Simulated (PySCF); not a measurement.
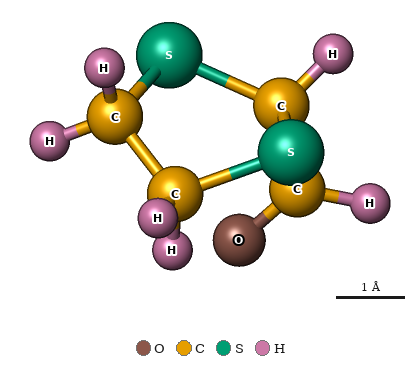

Fig. 1: The structure as given in the input (ball-and-stick view, seen at a tilt). Bond lengths as drawn: C–C 1.50 to 1.51 Å, C–H 1.09 to 1.11 Å, C–O 1.20 Å and C–S 1.82 to 1.83 Å.

Run report: C$_{4}$H$_{6}$OS$_{2}$, NMR shielding calculation

C$_{4}$H$_{6}$OS$_{2}$, computed with GIAO KT2/ANO-RCC-VDZP NMR shielding, non-relativistic, gas phase (PySCF 2.14.0).

Some settings of this run were made unusual or wrong on purpose. The geometry comes from this level: GFN2-xTB.

### Input
```
{"job": {"kind": "nmr", "xc": "KT2", "basis": "ANO-RCC-VDZP", "pop": false, "scf": {"level_shift": 2.0, "max_cycle": 91}, "grid": 0}, "charge": 0, "multiplicity": 1}
O      1.498760     0.233516    -1.630881
C      1.888932     0.062476    -0.510460
C      1.099635     0.359716     0.729856
S     -0.166355     1.657517     0.540759
C     -1.552167     0.543839     0.088079
C     -1.007131    -0.824841    -0.255465
S      0.261967    -1.243715     0.977319
H      2.851388    -0.436316    -0.289611
H      1.721736     0.577044     1.595411
H     -2.066118     0.988705    -0.762515
H     -2.222944     0.504632     0.946977
H     -1.776297    -1.593176    -0.206796
H     -0.535793    -0.828911    -1.240401
```

The first line tells a small driver script what to run in PySCF; the rest is the geometry in Å.

Hardware: 1 CPU thread, shared host.

Launch command:
```bash
OMP_NUM_THREADS=1 python <driver script> task.json out
```

### What the program printed
```
final grid: 12400 points
cycle   1  E = -1036.5932002123  dE =  1.598e+00  |g| = 1.609e+00  |ddm| = 5.096e+00
cycle   2  E = -1037.1991571089  dE = -6.060e-01  |g| = 5.514e-01  |ddm| = 9.966e-01
cycle   3  E = -1037.2700938550  dE = -7.094e-02  |g| = 3.638e-01  |ddm| = 3.851e-01
cycle   4  E = -1037.2991132646  dE = -2.902e-02  |g| = 2.770e-01  |ddm| = 2.352e-01
cycle   5  E = -1037.3157031046  dE = -1.659e-02  |g| = 2.196e-01  |ddm| = 1.764e-01
cycle   6  E = -1037.3254371998  dE = -9.734e-03  |g| = 1.801e-01  |ddm| = 1.324e-01
cycle   7  E = -1037.3316449232  dE = -6.208e-03  |g| = 1.502e-01  |ddm| = 1.051e-01
cycle   8  E = -1037.3356520304  dE = -4.007e-03  |g| = 1.280e-01  |ddm| = 8.440e-02
cycle   9  E = -1037.3384328231  dE = -2.781e-03  |g| = 1.095e-01  |ddm| = 6.818e-02
cycle  10  E = -1037.3403709652  dE = -1.938e-03  |g| = 9.361e-02  |ddm| = 5.552e-02
[... 62 cycles left out ...]
cycle  73  E = -1037.3454665834  dE = -1.127e-09  |g| = 6.210e-05  |ddm| = 4.751e-05
cycle  74  E = -1037.3454665844  dE = -9.770e-10  |g| = 5.698e-05  |ddm| = 4.392e-05
cycle  75  E = -1037.3454665852  dE = -8.411e-10  |g| = 5.204e-05  |ddm| = 4.066e-05
cycle  76  E = -1037.3454665859  dE = -7.024e-10  |g| = 4.835e-05  |ddm| = 3.774e-05
cycle  77  E = -1037.3454665865  dE = -6.146e-10  |g| = 4.486e-05  |ddm| = 3.492e-05
cycle  78  E = -1037.3454665870  dE = -5.291e-10  |g| = 4.168e-05  |ddm| = 3.242e-05
cycle  79  E = -1037.3454665875  dE = -4.552e-10  |g| = 3.872e-05  |ddm| = 3.000e-05
cycle  80  E = -1037.3454665879  dE = -3.915e-10  |g| = 3.591e-05  |ddm| = 2.777e-05
cycle  81  E = -1037.3454665882  dE = -3.408e-10  |g| = 3.320e-05  |ddm| = 2.580e-05
cycle  82  E = -1037.3454665885  dE = -3.031e-10  |g| = 3.077e-05  |ddm| = 2.414e-05
level shift removed, Fock matrix diagonalised once more
converged SCF energy = -1037.3454665885

GIAO shielding tensors (ppm)
atom      isotropic    diamagn.    paramagn.     s11        s22        s33       span
  0 O     -164.691     402.947    -567.638   -596.942   -271.710    374.580    971.522
  1 C       25.986     246.786    -220.800    -54.117     32.867     99.207    153.323
  2 C      121.091     248.082    -126.991     76.720    125.427    161.126     84.406
  3 S      501.190    1066.528    -565.338    284.069    510.617    708.884    424.815
  4 C      144.257     240.838     -96.581     99.697    164.186    168.888     69.191
  5 C      150.483     243.526     -93.044    111.287    165.301    174.861     63.574
  6 S      484.076    1067.029    -582.953    313.443    446.149    692.635    379.191
  7 H       22.051      28.722      -6.670     19.638     19.750     26.766      7.129
  8 H       26.833      31.340      -4.506     21.119     25.320     34.062     12.943
  9 H       28.145      29.834      -1.688     22.385     26.057     35.993     13.608
 10 H       28.149      29.913      -1.765     21.733     26.348     36.365     14.632
 11 H       28.529      29.695      -1.166     22.421     26.228     36.937     14.516
 12 H       28.539      32.134      -3.595     24.048     25.779     35.791     11.743
```

### Outcome

```csv
quantity,value
outcome,converged
total energy,−1037.345467 hartree
HOMO,−5.51 eV
LUMO,−2.00 eV
dipole moment,1.93 D
"isotropic shielding, O",−164.7 ppm
"isotropic shielding, C",26.0 to 150.5 ppm
"isotropic shielding, S",484.1 to 501.2 ppm
"isotropic shielding, H",22.1 to 28.5 ppm
wall time,4 min
peak memory,0.59 GiB
```

### What went wrong

Some settings of this run were drawn to be unusual or wrong; see grid = 0. It converged; results that depend on the unusual settings are not reference values.

Hardware used: one thread of Intel Xeon Platinum 8488C. The machine was shared with other jobs.
